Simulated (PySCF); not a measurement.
C₃H₃FN₂: NMR shielding calculation

- system: C₃H₃FN₂
- method: GIAO PBE0/pcSseg-1 NMR shielding, non-relativistic, gas phase (PySCF 2.14.0)

The geometry comes from this level: GFN2-xTB, MD frame at 5700 fs, 150 K. Figures and captions count atoms from 1; the log counts them from 0 in places.

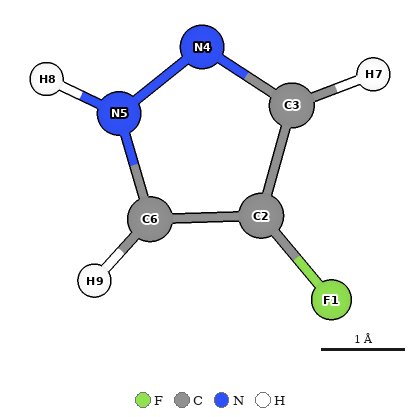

Figure 1. The structure as given in the input (ball-and-stick view, seen at a tilt; atoms are numbered from 1 in the order of the input). Bond lengths as drawn: C–C 1.35 to 1.44 Å, C–F 1.35 Å, C–H 1.06 to 1.08 Å, C–N 1.31 to 1.38 Å, H–N 0.99 Å and N–N 1.32 Å.

Input
```
{"job": {"kind": "nmr", "xc": "PBE0", "basis": "pcSseg-1", "pop": false}, "charge": 0, "multiplicity": 1}
F      4.074374    -0.090295     0.826186
C      3.057551    -0.555746     1.581553
C      2.931940    -1.898767     2.081990
N      1.835657    -1.978891     2.796459
N      1.280915    -0.783237     2.760957
C      1.984400     0.144333     2.019754
H      3.631499    -2.712235     1.966477
H      0.343872    -0.717890     3.063591
H      1.626695     1.120482     1.797864
```

The first line tells a small driver script what to run in PySCF; the rest is the geometry in Å.

Launch command:
```bash
OMP_NUM_THREADS=1 python <driver script> task.json out
```

Log
```
coarse grid: 8328 points
cycle   1  E = -324.9652823863  dE =  1.228e+00  |g| = 4.457e-01  |ddm| = 2.854e+00
cycle   2  E = -324.9427278770  dE =  2.255e-02  |g| = 6.001e-01  |ddm| = 8.758e-01
cycle   3  E = -325.0017599227  dE = -5.903e-02  |g| = 8.189e-02  |ddm| = 4.950e-01
cycle   4  E = -325.0027942420  dE = -1.034e-03  |g| = 3.855e-02  |ddm| = 7.225e-02
cycle   5  E = -325.0031149921  dE = -3.208e-04  |g| = 9.537e-03  |ddm| = 3.427e-02
cycle   6  E = -325.0031337178  dE = -1.873e-05  |g| = 3.260e-03  |ddm| = 9.979e-03
cycle   7  E = -325.0031358420  dE = -2.124e-06  |g| = 7.506e-04  |ddm| = 2.719e-03
final grid: 83328 points
cycle   8  E = -325.0416486537  dE = -2.511e-05  |g| = 7.119e-03  |ddm| = 2.441e-02
cycle   9  E = -325.0416385138  dE =  1.014e-05  |g| = 1.037e-02  |ddm| = 1.355e-02
cycle  10  E = -325.0416591293  dE = -2.062e-05  |g| = 1.349e-03  |ddm| = 8.260e-03
cycle  11  E = -325.0416595245  dE = -3.952e-07  |g| = 4.190e-04  |ddm| = 1.328e-03
cycle  12  E = -325.0416595583  dE = -3.384e-08  |g| = 1.279e-04  |ddm| = 3.407e-04
cycle  13  E = -325.0416595608  dE = -2.528e-09  |g| = 2.056e-05  |ddm| = 9.196e-05
cycle  14  E = -325.0416595609  dE = -7.822e-11  |g| = 5.697e-06  |ddm| = 1.654e-05
```

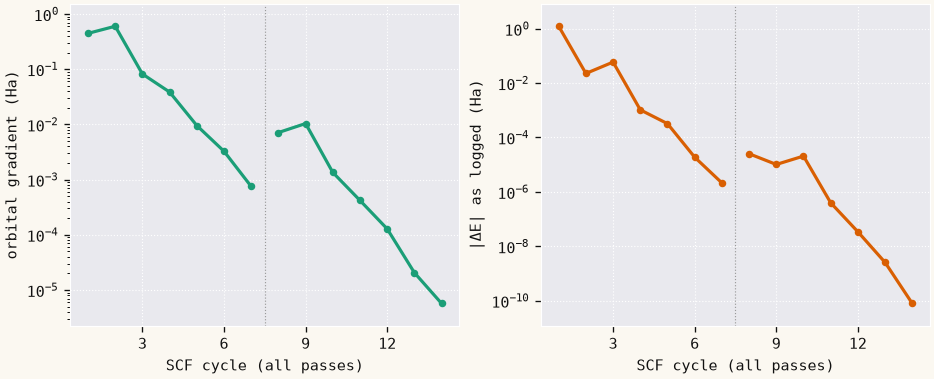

Figure 2. Convergence of the self-consistent field: orbital gradient and size of the energy change against the SCF cycle. The dotted line marks the change from a coarse to the final integration grid. The first 7 cycles use a coarse grid, the final grid takes over at cycle 8, and the field converges after 14 cycles in all.

```
converged SCF energy = -325.0416595609

GIAO shielding tensors (ppm)
atom      isotropic    diamagn.    paramagn.     s11        s22        s33       span
  0 F      356.047     471.355    -115.307    285.828    329.634    452.681    166.853
  1 C       21.517     252.027    -230.510    -28.054     24.499     68.107     96.161
  2 C       52.171     255.408    -203.237    -22.518     48.202    130.828    153.347
  3 N      -74.110     323.117    -397.227   -344.306    -89.145    211.122    555.427
  4 N       64.171     325.477    -261.306    -41.874     94.846    139.541    181.416
  5 C       69.426     255.572    -186.146      1.422     52.938    153.917    152.495
  6 H       23.914      27.630      -3.717     21.932     23.777     26.031      4.099
  7 H       23.427      35.214     -11.787     17.476     24.453     28.353     10.877
  8 H       24.300      32.827      -8.527     22.662     24.613     25.625      2.962
```

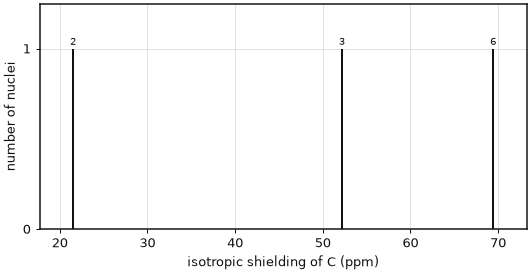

Figure 3. Isotropic shieldings of the carbon nuclei in this fixed geometry, labelled by atom number; shielding grows to the right, so chemical shift grows to the left. The least shielded is C2 (21.5 ppm), the most shielded C6 (69.4 ppm).

Summary

| quantity | value |
| --- | --- |
| outcome | converged |
| total energy | −325.041660 hartree |
| HOMO | −7.33 eV |
| LUMO | 0.14 eV |
| dipole moment | 2.36 D |
| isotropic shielding, F | 356.0 ppm |
| isotropic shielding, C | 21.5 to 69.4 ppm |
| isotropic shielding, N | −74.1 to 64.2 ppm |
| isotropic shielding, H | 23.4 to 24.3 ppm |
| hardware | 1 CPU thread, shared host |
| wall time | 6.2 s |
| peak memory | 0.54 GiB |

Hardware: one thread of AMD EPYC 7B13. The machine was shared with other jobs.
